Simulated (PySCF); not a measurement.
# C6H10B (SMILES BC#C[C@H](C)C[CH2]) (doublet): what the fields show

```json
{"atom": "B", "x (Å)": "3.6795", "y (Å)": "-0.6674", "z (Å)": "0.3340"}
{"atom": "C", "x (Å)": "2.1967", "y (Å)": "-0.5104", "z (Å)": "0.3399"}
{"atom": "C", "x (Å)": "0.9895", "y (Å)": "-0.4015", "z (Å)": "0.3547"}
{"atom": "C", "x (Å)": "-0.4459", "y (Å)": "-0.2473", "z (Å)": "0.3360"}
{"atom": "C", "x (Å)": "-1.0843", "y (Å)": "-1.1737", "z (Å)": "-0.6994"}
{"atom": "C", "x (Å)": "-0.7997", "y (Å)": "1.2534", "z (Å)": "0.0368"}
{"atom": "C", "x (Å)": "-2.2408", "y (Å)": "1.5025", "z (Å)": "0.0866"}
{"atom": "H", "x (Å)": "4.3397", "y (Å)": "0.0331", "z (Å)": "1.0006"}
{"atom": "H", "x (Å)": "4.1708", "y (Å)": "-1.4906", "z (Å)": "-0.3381"}
{"atom": "H", "x (Å)": "-0.8352", "y (Å)": "-0.4904", "z (Å)": "1.3321"}
{"atom": "H", "x (Å)": "-0.7280", "y (Å)": "-0.9280", "z (Å)": "-1.6977"}
{"atom": "H", "x (Å)": "-2.1667", "y (Å)": "-1.0661", "z (Å)": "-0.6776"}
{"atom": "H", "x (Å)": "-0.8275", "y (Å)": "-2.2098", "z (Å)": "-0.4883"}
{"atom": "H", "x (Å)": "-0.2800", "y (Å)": "1.8468", "z (Å)": "0.7969"}
{"atom": "H", "x (Å)": "-0.3926", "y (Å)": "1.5037", "z (Å)": "-0.9442"}
{"atom": "H", "x (Å)": "-2.8245", "y (Å)": "1.5796", "z (Å)": "-0.8096"}
{"atom": "H", "x (Å)": "-2.7577", "y (Å)": "1.4781", "z (Å)": "1.0275"}
```

Geometry: GFN2-xTB.

Computed with UKS B3LYP, pcH-1 on B C H, non-relativistic, mean-field spin-orbit, GIAO in PySCF 2.14.0, density-fitted response routines.

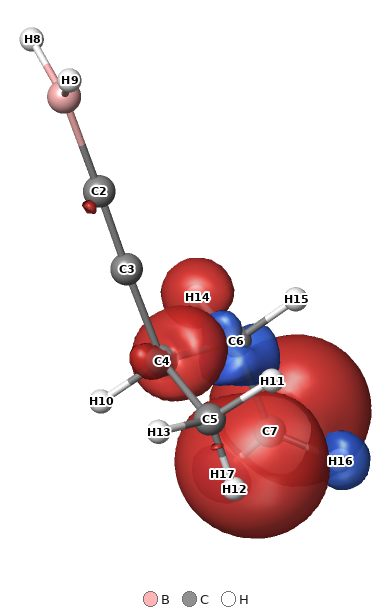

Figure 1. Isosurfaces of the spin density at +0.015 (red) and −0.015 e/Å³ (blue), seen at an oblique angle.

**Describe the spin distribution.**

The unpaired spin (1 electron) lies mostly on C7 (about 0.7), in electrons by Hirshfeld's partition.

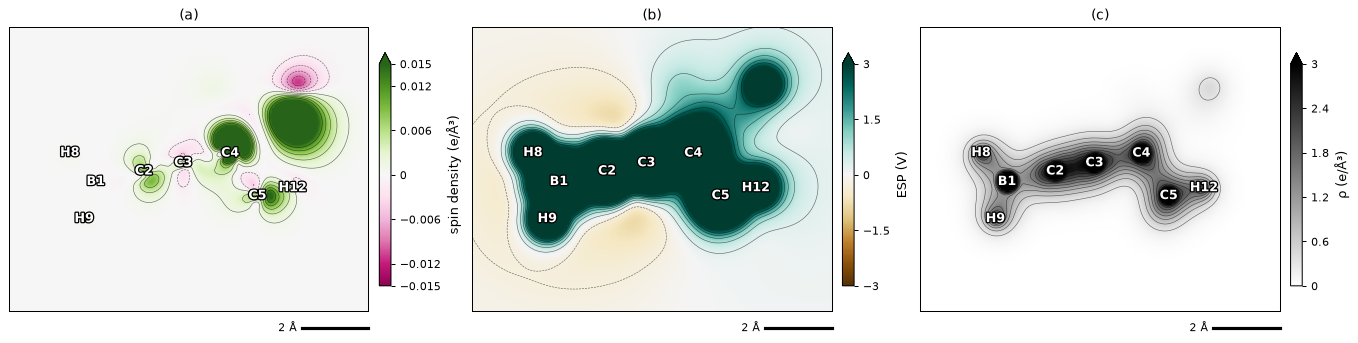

Figure 2. (a) spin density (α minus β); (b) molecular electrostatic potential; (c) electron density on the plane of atoms H8, B1 and H9.

**What do the fields say about this system?**

The plane passes through B, C and H nuclei.
C–C (1.21 Å): ρ at the midpoint is about 2.8 e/Å³.
C–B (1.49 Å): ρ is about 1.5 e/Å³ halfway.
C–H (1.09 Å): ρ at the midpoint is about 2 e/Å³.
B–H (1.17 Å): the density is about 1.3 e/Å³ at the midpoint.

In this plane, outside the dense part of the molecule, the potential is most negative (−0.8 V) near C2.

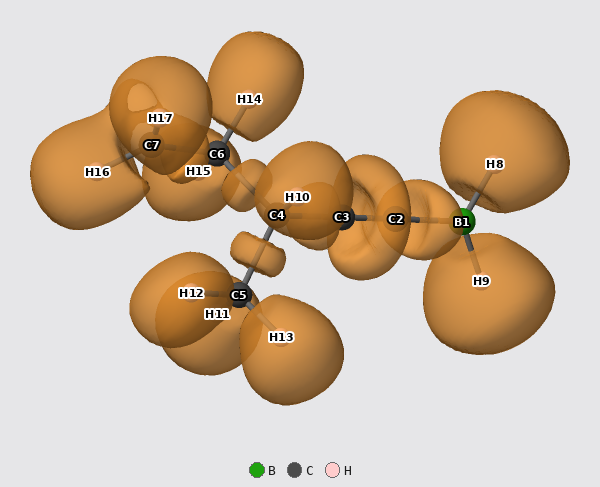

Figure 3. Isosurface of the ELF at 0.75 (orange), seen at a tilt. Only the valence region is drawn (cores and ρ < 0.01 e/Å³ removed).

**Describe the localisation domains.**

At this value the surface marks out one region between bonded B–C atoms (shared pairs), four regions between bonded C–C atoms (shared pairs), eight regions around hydrogen nuclei and one joined region spread over several atoms (C, H), in which their bonds and any lone pairs are merged.


C–C (1.21 Å): the ELF peaks at about 0.85 between the atoms: a multiple bond. C–B (1.49 Å): the ELF peaks at about 1 between the atoms, as expected for a covalent bond.

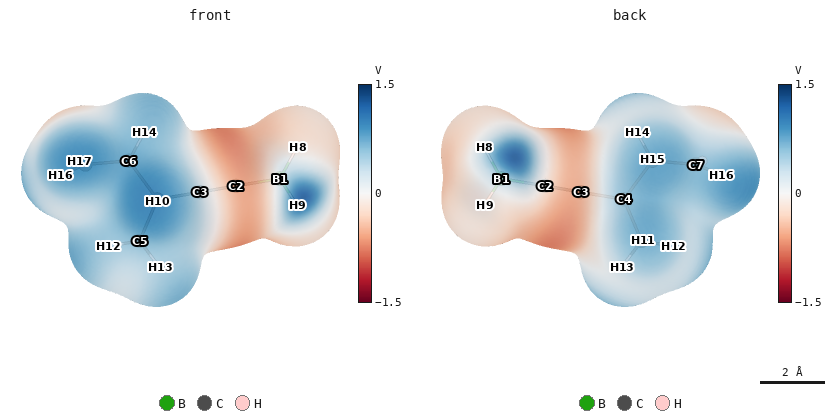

Figure 4. The molecular electrostatic potential painted on the density surface at 0.002 e/bohr³, seen from the front and from behind; the colour scale runs from red (negative) to blue (positive).

**Describe the electrostatic potential map.**

The most negative region (about −0.7 V, or −16 kcal/mol for a unit charge) lies over C2 and C3, the most positive (about +1.1 V, or +25 kcal/mol for a unit charge) over B1.

The PySCF run behind this (17 atoms in its input) took 67 s on one thread of Arm Neoverse V2, with a peak memory of 0.97 GiB. The host was shared, so the time is rough.
